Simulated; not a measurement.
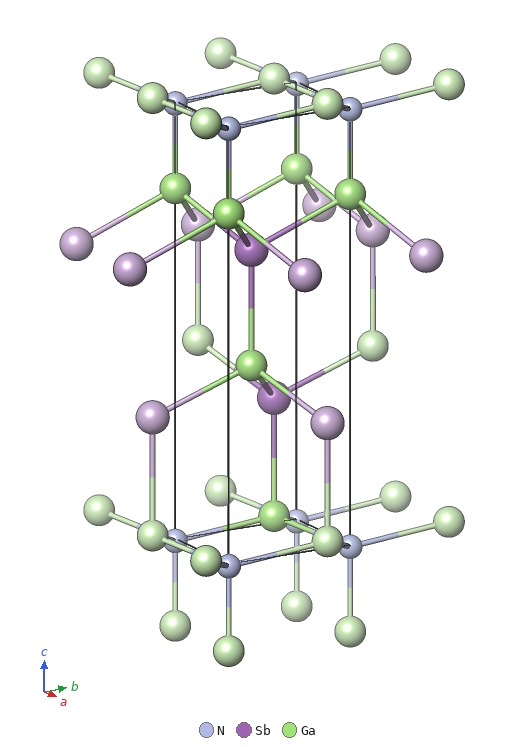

The image is a ball-and-stick drawing of a crystal, viewed slightly off an axis. The conventional unit cell is drawn as a box. The first bonded neighbours in the surrounding cells are also shown, in fainter colours.

Ga₃Sb₂N, space group P3m1 (No. 156), a = 4.003 Å, b = 4.003 Å, c = 9.879 Å, α = 90.00°, β = 90.00°, γ = 120.00°. Provenance: a structure type filled with these elements by a generator (whether the compound takes this form wasn't checked). Earlier steps of the study may have refined or changed the cell and positions. It was run through an electronic-structure code as a DFT input.

This one geometry was computed with an electronic-structure code (DFT, plane waves, PAW) at three levels of theory: PBE, r2SCAN and PBE with spin-orbit coupling. It was relaxed beforehand with r2SCAN.

> Which level gives the highest pressure at this volume, and what does that say about its equilibrium volume?

Highest: PBE (2.6 GPa) and PBE with spin-orbit coupling (2.6 GPa), which points to the largest equilibrium volume. Lowest, with the smallest volume: r2SCAN (0.1 GPa). Levels within 0.5 GPa of each other can't be told apart.

> How does the band gap change with the level of theory?

All levels give a metal.

> Collect the results in a table.

| level | cutoff (eV) | k-mesh of the run's cell | gap (eV) | pressure (GPa) |
| --- | --- | --- | --- | --- |
| PBE | 420 | 12×12×4 | metal | 2.6 |
| r2SCAN | 500 | 12×12×4 | metal | 0.1 |
| PBE with spin-orbit coupling | 420 | 12×12×4 | metal | 2.6 |

Gaps are taken on the k-mesh, the band path or extra points of each run.

Run times: 3 timed runs behind this (inputs of 6 atoms) took 20 to 32 s of wall time each, on 2 threads of AMD EPYC 7R13 (Zen 3), plus one NVIDIA H100 GPU for one of the runs. Of these: PBE band structure, 23 s on 2 threads; r2SCAN single point, 32 s on 2 threads. Launch command of the longest: `dft run input.yaml --threads 2 --pin off --max-ram 18432MiB --backend cpu --events-out ev --progress --plain --runs-dir out`. This isn't a like-for-like benchmark. The hosts were shared, and the program was a development build.
